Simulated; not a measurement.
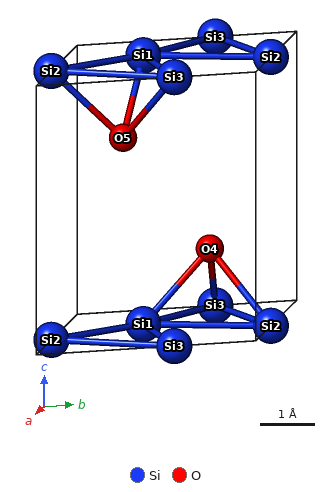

Fig. 1: The structure as given in the input (ball-and-stick view of the cell of the calculation, seen slightly off an axis; atoms are numbered from 1 in the order of the input). Near neighbours in the crystal (not all of them lie inside the picture): Si has 2 O at 1.91 Å and 4 Si at 2.39 Å; O has 3 Si at 1.91 Å.

# Run report: Si3O2, single-point calculation

The run: single-point calculation of Si3O2 (5 atoms in the cell). Method and program: DFT, PBE, plane waves, PAW.

The structure was made by swapping elements on the sites of another compound; it need not be a known phase.

The input
```yaml
crystal:
  lattice:
    - [4.3545363919, 0.0, 0.0]
    - [-2.177268196, 3.771139137, 0.0]
    - [0.0, 0.0, 5.0980646903]
  atoms:
    - { symbol: Si, position: [0.3706840304, 0.3706840304, 0.0] }
    - { symbol: Si, position: [0.6293159696, 0.0, 0.0] }
    - { symbol: Si, position: [0.0, 0.6293159696, 0.0] }
    - { symbol: O, position: [0.3333333333, 0.6666666667, 0.2599928774] }
    - { symbol: O, position: [0.6666666667, 0.3333333333, 0.7400071226] }
basis:
  ecutwfc: 420
kpoints:
  mp_grid: { grid: [12, 12, 8] }
hamiltonian:
  xc: pbe
scf:
  occupations: { method: gaussian, width: 0.1 }
  mixing: { algorithm: broyden, beta: 1.5, ndim: 1, preconditioner: none }
  max_iter: 100
output:
  forces: true
  eigenvalues: true
  stress: true
```

Hardware: 1 thread of Intel Xeon @ 2.50GHz (Skylake/Cascade Lake), 192 GiB of memory available, shared host.

Command:
```bash
dft run input.yaml --threads 1 --pin off --max-ram 2560MiB --backend cpu --events-out ev --progress --plain --runs-dir out
```

What the program printed
```
Error: invalid value for `scf.mixing.beta`: must be finite and in (0, 1]; got 1.5
```

What the run reported

| quantity | value |
| --- | --- |
| outcome | refused by the program |
| space group (tolerance 0.01 Å) | P321 (150) |

The input was spoiled on purpose: mixing far too strong (`scf.mixing`). Undamped mixing lets the charge slosh. The program refused the input: “invalid value for `scf.mixing.beta`: must be finite and in (0, 1]; got 1.5”

The run behind this (5 atoms in its input) lasted 0.04 s of wall time on one thread of Intel Xeon Platinum 8259CL (Skylake/Cascade Lake). The machine was shared with other jobs. The program was a development build.
